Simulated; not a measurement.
**Geometry relaxation of Rb**

Rb (P6₃/mmc, 2 atoms in the cell), computed with DFT, PBEsol, PAW with the program's default frozen-core files, scalar-relativistic, no spin polarisation.

Its volume is 0.50 times that of the source entry. It belongs to a series of runs on one base structure; here: shape and atoms relaxed at 0.5 of the volume.

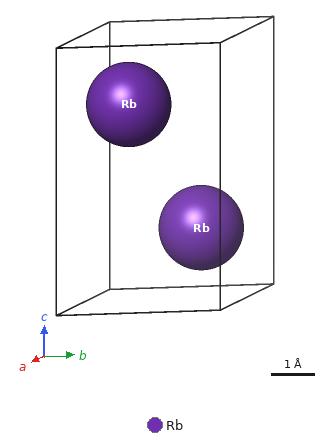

Figure 1. The input geometry (spheres-only view of the cell of the calculation, seen slightly off an axis). An atom can appear more than once, as a periodic image.

## Input file
```yaml
crystal:
  lattice:
    - [3.9597170262, 0.0, 0.0]
    - [-1.9798585131, 3.4292155365, 0.0]
    - [0.0, 0.0, 6.4147415823]
  atoms:
    - { symbol: Rb, position: [0.3333333333, 0.6666666667, 0.25] }
    - { symbol: Rb, position: [0.6666666667, 0.3333333333, 0.75] }
kpoints:
  mp_grid: { grid: [10, 10, 6] }
scf:
  occupations: { method: fermi_dirac, width: 0.05 }
hamiltonian:
  xc: pbesol
  pseudopotentials: { kind: paw }
output:
  forces: true
  stress: true
  write_density: true
  write_potential: true
  elf: true
  volumetric_format: npy
relax:
  f_tol: 0.005
  max_steps: 30
  cell: { stress_tol: 0.53, fix: [volume] }
```

Run as:
```bash
dft run input.yaml --threads 1 --pin off --max-ram 2048MiB --backend cpu --events-out ev --progress --plain --runs-dir out
```

## Log
```
Engine: dft, aarch64-unknown-linux-gnu
Pseudopotentials: kind: paw
Pseudopotential: Rb, paw, valence charge 9, recommended cutoff 420 eV (normal), Rb.paw
Functional definition: PBEsol
  exchange = pbesol_x
  correlation = pbesol_c
Crystal: 2 atoms, lattice volume = 87.104 Å³
Basis set: ecut = 420 eV, 1737 PW (Γ), exchange–correlation on 54×54×90 points (8 copies of the dense FFT grid, shifted against one another)
Bands: 13, of which v1, the nominal top of the filled ones, is band 9 counted from 1 (8 counted from 0)
Symmetry: 24 space group operations
Space group: P63/mmc (ITA 194), of the structure as read, at distance tolerance 4.4e-5 Å
k-points: 56 of 600
Non-local potential: Rb, projectors of the file, l = 0: 3, l = 1: 2, l = 2: 2
PAW form: soft (Blöchl's): semilocal exchange-correlation on the pseudo side does not see the compensation charge
PAW frozen core: Rb, regenerated for the run's functional, and the local potential with it (the file was generated under x = pbe(κ = 0.804, μ = 0.2195149727645171), c = pbe(β = 0.06672455060314922))
PAW one-centre angular grid: Rb, 110 points (default); XC on 64 Gauss nodes
Initial density: superposition of atomic densities (neutral atoms: chi_scale 0, normalization atom), corrected by the library's trained network
Initial wavefunctions: pseudopotential atomic-orbital guess
Functional: x = pbesol(κ = 0.804, μ = 0.12345679012345678), c = pbesol(β = 0.046)
SCF iter   1: F=—  HF=-6432.923109 eV  |F-HF|=—  |Δ(HF+E_count)|=         —  Δρ=1.59e-3  dr2=2.79e-3  ethr=1.77e-3  ⟨swp⟩=6.3  Hψ=4854  notcnv=0
preconditioner: auto → Kerker (q_TF=auto, 2.098 Å⁻¹)  [metal: Δε(μ)=0.008 eV  Ē_g=12.985 eV  σ=0.050 eV  W_gap=0.04  n_scr=22 (ndim 8)  ℏωp=14.9 eV  f_vac=0.000  D(μ)=2.66/eV (n_scr^D=22)]
SCF iter   2: F=—  HF=-6432.923247 eV  |F-HF|=—  |Δ(HF+E_count)|=   1.38e-4  Δρ=1.02e-3  dr2=1.55e-3  ethr=1.55e-5  ⟨swp⟩=2.2  Hψ=1565  notcnv=0
SCF iter   3: F=—  HF=-6432.923111 eV  |F-HF|=—  |Δ(HF+E_count)|=   1.36e-4  Δρ=3.37e-4  dr2=1.21e-4  ethr=8.61e-6  ⟨swp⟩=2.1  Hψ=1236  notcnv=0
SCF iter   4: F=—  HF=-6432.923123 eV  |F-HF|=—  |Δ(HF+E_count)|=   1.19e-5  Δρ=1.82e-4  dr2=4.25e-5  ethr=6.71e-7  ⟨swp⟩=1.0  Hψ=728  notcnv=0
SCF iter   5: F=—  HF=-6432.923119 eV  |F-HF|=—  |Δ(HF+E_count)|=   3.48e-6  Δρ=6.89e-5  dr2=3.58e-6  ethr=2.36e-7  ⟨swp⟩=2.0  Hψ=1161  notcnv=0
SCF iter   6: F=-6432.923119 eV  HF=-6432.923119 eV  |F-HF|=1.13e-8  |Δ(HF+E_count)|=   4.91e-7  Δρ=8.99e-6  dr2=7.84e-8  ethr=5.56e-10  ⟨swp⟩=6.9  Hψ=4924  notcnv=0
SCF 1 converged in 6 iterations: F = -6432.923119 eV  dr2 = 7.84e-8
  greatest PAW one-centre occupation: 0.977 electrons in one spin orbital (limit 2), on the Rb atom at site 1 (counted from 0), in its partial waves of l = 0
relax step   1: F+E_penalty+E_count = -6432.92311899 eV  Δ(F+E_penalty+E_count) = +0.000e0 eV  max|allowed force component| = 1.590e-17 eV/Å  Δτ_max = 0.0000 Å  P = +6.414 GPa  Ω = 87.104 Å³  fix = [volume]  reactions: volume +6.414 GPa  (6 SCF iters, dr2 threshold 1.00e-7 eV, accepted)
Initial density: handed on by an earlier stage of this run
Initial wavefunctions: pseudopotential atomic-orbital guess (no wavefunctions were taken with the density)
iter 1 solved again at ethr=1.27e-7 eV; its pass at ethr=3.10e-3 eV (dr2=2.28e-5 eV) is discarded
SCF iter   1: F=—  HF=-6432.923114 eV  |F-HF|=—  |Δ(HF+E_count)|=         —  Δρ=8.87e-6  dr2=7.79e-8  ethr=1.27e-7  ⟨swp⟩=4.2  Hψ=7511  notcnv=0
preconditioner: auto → Kerker (q_TF=auto, 2.098 Å⁻¹)  [metal: Δε(μ)=0.009 eV  Ē_g=13.007 eV  σ=0.050 eV  W_gap=0.05  n_scr=22 (ndim 8)  ℏωp=14.9 eV  f_vac=0.000  D(μ)=2.66/eV (n_scr^D=22)]
SCF iter   2: F=—  HF=-6432.923119 eV  |F-HF|=—  |Δ(HF+E_count)|=   4.89e-6  Δρ=5.70e-6  dr2=3.97e-8  ethr=4.33e-10  ⟨swp⟩=1.9  Hψ=1005  notcnv=0
SCF iter   3: F=-6432.923119 eV  HF=-6432.923119 eV  |F-HF|=2.74e-10  |Δ(HF+E_count)|=   6.54e-9  Δρ=1.27e-6  dr2=1.95e-9  ethr=1.25e-11  ⟨swp⟩=6.9  Hψ=5327  notcnv=0
SCF 2 converged in 3 iterations: F = -6432.923119 eV  dr2 = 1.95e-9
relax step   2: F+E_penalty+E_count = -6432.92311899 eV  Δ(F+E_penalty+E_count) = -4.624e-9 eV  max|allowed force component| = 1.619e-17 eV/Å  Δτ_max = 0.0000 Å  P = +6.414 GPa  Ω = 87.104 Å³  fix = [volume]  reactions: volume +6.414 GPa  stress off target by 9.71e-2 GPa on what of the cell is left free  SCF on the basis re-selected at this cell (its energy is not comparable with the rows above)  (3 SCF iters)
```

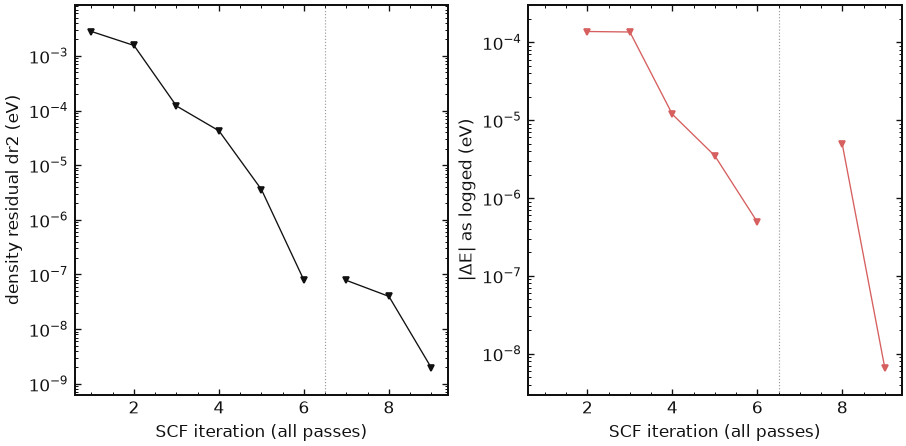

Figure 2. Convergence of the self-consistent field: density residual dr2 and size of the energy change against the SCF iteration. The dotted lines part the SCF passes of the relaxation: geometry steps, rejected trials and re-solves on a re-selected basis. The passes take 6 and 3 iterations.

```
basis re-selected at this cell: Δ(F+E_penalty+E_count) = -4.624e-9 eV, ΔP = -0.000 GPa vs the last step (what re-selecting the basis moved, of the pressure what is left beyond the Pulay correction that the steps carried, after the strain that the cell walked since its last selection, with what the two solves' SCF thresholds leave and, on support functions, any second-order correction that the steps lacked; it is no measure of the basis error at this ecutwfc). This SCF's stress stands 9.71e-2 GPa from its target on what of the cell is left free (relax.cell.stress_tol is 5.30e-1 GPa) and its largest allowed force component is 1.62e-17 eV/Å (relax.f_tol is 5.00e-3 eV/Å): within both
SCF converged after 3 iterations
Free energy (F): -6432.923119 eV
Harris-Foulkes:  -6432.923119 eV  (|F-HF|=2.74e-10)
Internal energy: -6432.902363 eV  (E = F + TS)
E sigma→0 (E₀):  -6432.912741 eV
Entropy (-TS):   -0.020756 eV (-10.378 meV/atom)
Fermi energy:    6.379495 eV
--- Per-component energies (eV) ---
  E_band       = -157.895194
  E_kinetic    = 386.258394
  E_local      = -1086.450560  (includes V_loc(G=0)·N_el)
  E_nonlocal   = 352.135296
  E_hartree    = 269.502189
  E_xc         = -258.299326
  E_vxc        = -272.383201  (∫ρ·V_xc dr)
  E_paw        = -5138.842048  (= ΣΔE_a)
  E_vpaw       = -76.458917  (= ΣTr[D̂ρ^β])
  E_aug_tail   = -0.000003  (compensation charges beyond the density's cutoff)
  E_ewald      = -957.453645
  E_core_change = 0.247341  (= ΣΔE_core)
  E_smearing   = -0.020756  (= −TS)
  E_closure    = 0.000000  (closes the sum)
  Σ components = -6432.923119   (vs F -6432.923119, Δ=0.00e0)
--- Forces (eV/Å), atoms counted from 1 ---
  atom   1  Rb    -0.00000000     0.00000000     0.00000000
  atom   2  Rb     0.00000000     0.00000000     0.00000000
  max |Σ_I F_I| component: 4.63e-18 eV/Å
--- Stress (GPa, compression-positive) ---
        6.365772      -0.000000       0.000000
        0.000000       6.365772       0.000000
        0.000000       0.000000       6.511449
  P = ⅓ Tr σ = 6.4143 GPa (64.143 kbar)
--- Band table (eV; the first three rows and the last of 56) ---
  k-point 0: bands = ["-22.5200", "-22.4178", "-7.1562", "-6.3399", "-6.3399", "-6.2252", "-6.2252", "-6.2133", "3.4099", "6.1235", "8.2686", "10.2178", "10.2178"]
  k-point 1: bands = ["-22.5133", "-22.4247", "-7.1001", "-6.3323", "-6.3323", "-6.2853", "-6.2330", "-6.2330", "3.5828", "5.9484", "8.2949", "10.1398", "10.1669"]
  k-point 2: bands = ["-22.4948", "-22.4436", "-6.9426", "-6.4741", "-6.3115", "-6.3115", "-6.2541", "-6.2541", "4.0612", "5.4365", "8.4974", "9.5752", "10.1339"]
  k-point 55: bands = ["-22.3983", "-22.3983", "-6.9728", "-6.9728", "-6.7357", "-6.7357", "-6.3688", "-6.3688", "7.1676", "7.1676", "7.9123", "7.9123", "8.5147"]
--- Relaxed structure (1 steps of the walk, 1 accepted, 1 SCFs on fresh bases) ---
  F+E_penalty+E_count = -6432.92311899 eV   max|allowed force component| = 1.619e-17 eV/Å   (the final SCF, on the basis selected at the relaxed cell)
  cell:  # Å, volume = 87.1040 Å³
    - [3.959717026207522, 0.0, 0.0]
    - [-1.979858513103761, 3.4292155364934858, 0.0]
    - [0.0, 0.0, 6.4147415823]
  atoms:
    - { symbol: Rb, position: [0.33333333333333326, 0.6666666666666665, 0.24999999999999997] }
    - { symbol: Rb, position: [0.6666666666666665, 0.33333333333333326, 0.75] }
```

## File rho_z.tsv
```
# z_ang	rho[e/angstrom^3]
# format = dft-planar-average/11
# lattice	3.959717026	0.000000000	0.000000000
# lattice	-1.979858513	3.429215536	0.000000000
# lattice	0.000000000	0.000000000	6.414741582
# sites	2
# site	37	0.000000000	2.286143691	1.603685396
# site	37	1.979858513	1.143071845	4.811056187
0.000000	4.076941e-2
0.142550	4.273291e-2
0.285100	4.938968e-2
0.427649	6.325081e-2
0.570199	8.876574e-2
0.712749	1.311814e-1
0.855299	1.928110e-1
0.997849	2.676228e-1
1.140399	3.397731e-1
1.282948	3.918918e-1
1.425498	4.179313e-1
1.568048	4.255962e-1
1.710598	4.233428e-1
1.853148	4.079149e-1
1.995697	3.690950e-1
2.138247	3.052426e-1
2.280797	2.293748e-1
2.423347	1.597192e-1
2.565897	1.075844e-1
2.708446	7.421297e-2
2.850996	5.518411e-2
2.993546	4.536342e-2
3.136096	4.124882e-2
3.278646	4.124882e-2
3.421196	4.536342e-2
3.563745	5.518411e-2
3.706295	7.421297e-2
3.848845	1.075844e-1
3.991395	1.597192e-1
4.133945	2.293748e-1
4.276494	3.052426e-1
4.419044	3.690950e-1
4.561594	4.079149e-1
4.704144	4.233428e-1
4.846694	4.255962e-1
4.989243	4.179313e-1
5.131793	3.918918e-1
5.274343	3.397731e-1
5.416893	2.676228e-1
5.559443	1.928110e-1
5.701993	1.311814e-1
5.844542	8.876574e-2
5.987092	6.325081e-2
6.129642	4.938968e-2
6.272192	4.273291e-2
```

## Trajectory as extended XYZ (Å, eV, eV/Å), 2 frames, from step=1 to step=2
```
2
Lattice="3.9597 0.0000 0.0000 -1.9799 3.4292 0.0000 0.0000 0.0000 6.4147" Properties=species:S:1:pos:R:3:forces:R:3 step=1 energy=-6432.92312 pressure_GPa=6.41
Rb    0.0000    2.2861    1.6037    0.0000   0.0000   0.0000
Rb    1.9799    1.1431    4.8111    0.0000   0.0000   0.0000
2
Lattice="3.9597 0.0000 0.0000 -1.9799 3.4292 0.0000 0.0000 0.0000 6.4147" Properties=species:S:1:pos:R:3:forces:R:3 step=2 energy=-6432.92312 pressure_GPa=6.41
Rb    0.0000    2.2861    1.6037    0.0000   0.0000   0.0000
Rb    1.9799    1.1431    4.8111    0.0000   0.0000   0.0000
```

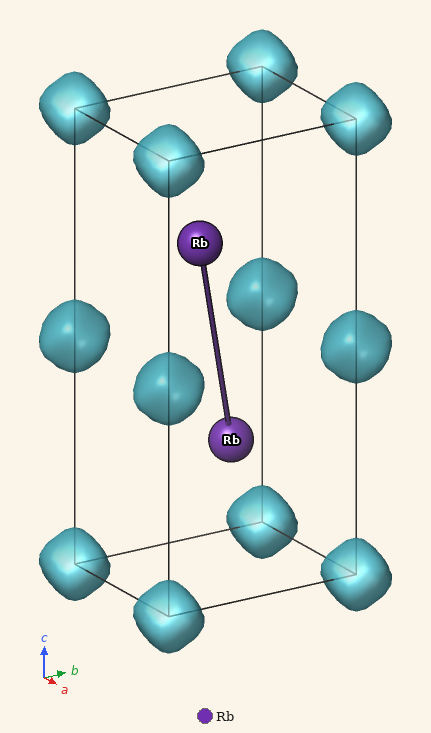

Figure 3. Isosurface of the ELF at 0.4 (cyan), seen slightly off an axis. Only the valence region is drawn (cores and ρ < 0.01 e/Å³ removed). Sticks mark near contacts. The outline is the cell set on symmetry axes. Profiles from the grid: Rb–Rb (3.94 Å): the ELF is about 0.10 at the midpoint (no localised pair between them). Core electrons are frozen (PAW), so the fields are smoothed inside the atomic spheres.

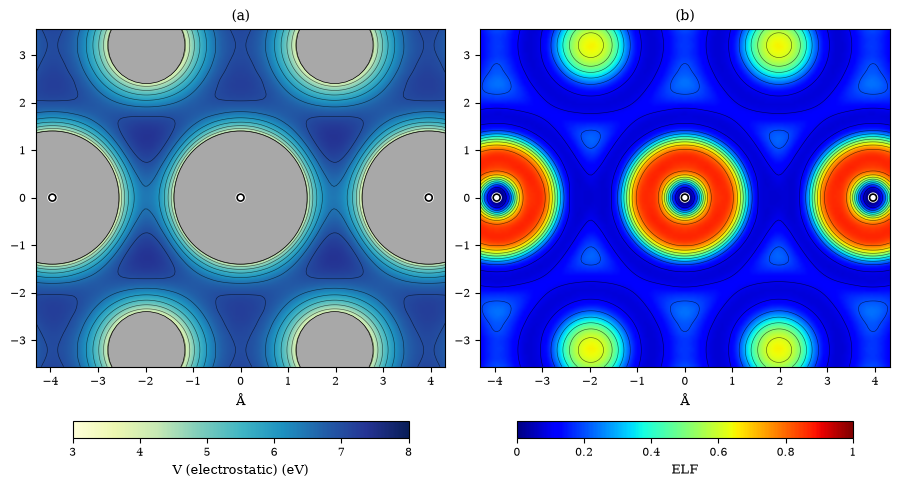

Figure 4. (a) electrostatic potential (local pseudopotential plus Hartree) felt by an electron; (b) electron localisation function on the (010) plane of the conventional cell. Circles mark the nuclei in the plane (Rb). Grey discs, where drawn, cover atomic cores. The section cuts through Rb sites. Rb–Rb (3.96 Å): the ELF is about 0.05 at the midpoint (no localised pair between them). The strong features right at Rb lie inside the PAW spheres (semicore, d or f shells) and say nothing about bonding. Outside the cores the potential energy rises away from the atoms and is highest about 2.2 Å from the nearest atoms; outside the discs it spans about 3 eV, and its zero is arbitrary.

## Results in brief

```tsv
quantity	value
outcome	converged
space group (tolerance 0.01 Å)	P6₃/mmc (194)
electrons treated	18
free energy	−6432.9231 eV
Fermi energy	6.379 eV
pressure	6.41 GPa
final volume	87.10 Å³
largest force (length of the vector) at the end	under 0.001 eV/Å
final cell	a = 3.960 Å, b = 3.960 Å, c = 6.415 Å, α = 90.00°, β = 90.00°, γ = 120.00°
hardware	1 thread of Arm Neoverse V1, 112 GiB of memory available, shared host
wall time	8 s
peak memory	0.36 GiB
```

## Notes

The cell is under a pressure of 6.4 GPa at this level, so it is not at its equilibrium volume.
